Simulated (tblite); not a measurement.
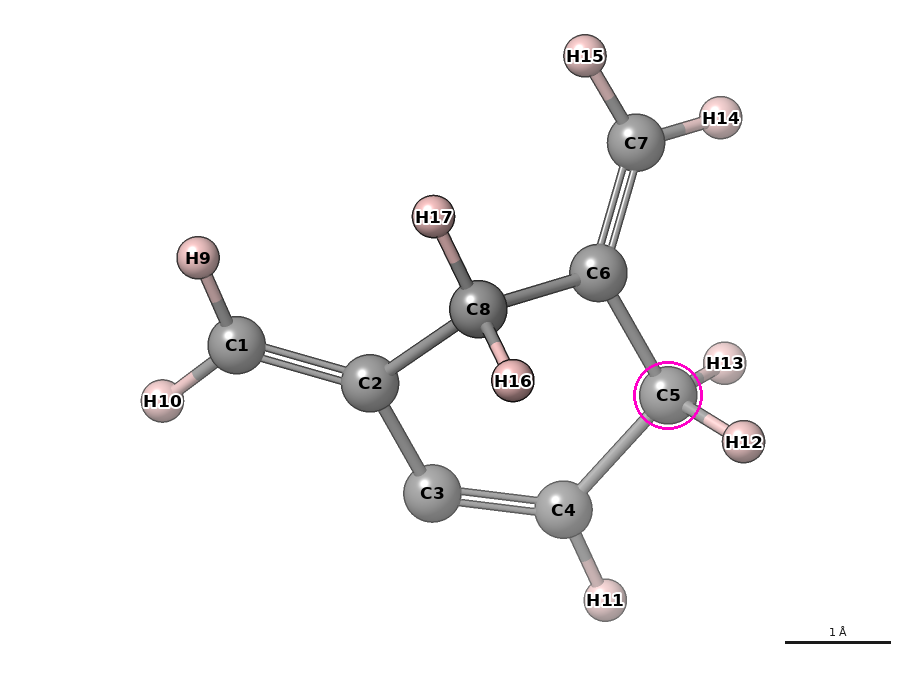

Orthographic view. Depth is shown by fading: the farther an atom, the more it takes the colour of the background. State: neutral, doublet. The computed structure is the end point of a GFN2-xTB optimisation. A GFN2-xTB frequency run at this geometry shows a minimum.

> Which atoms are bonded to the circled atom?

The circled atom is C5; it is bonded to C4, C6, H12, H13.

> Which two atoms are farthest apart in space?

H10 and H14, 6.02 Å.

> Of C7 and H14, which is nearer the viewer?

C7; the bond to H14 points away from the viewer, so it looks shorter than its 1.08 Å.

> What is the shortest path along bonds from the circled atom to H14?

C5–C6–C7–H14, 3 bonds; through space the two are 2.73 Å apart.

Run time: the GFN2-xTB harmonic vibrations run behind this (17 atoms in its input) took 0.46 s (wall time) on one thread of Arm Neoverse V2, with a peak memory of 0.18 GiB. The host was shared, so the time is rough.
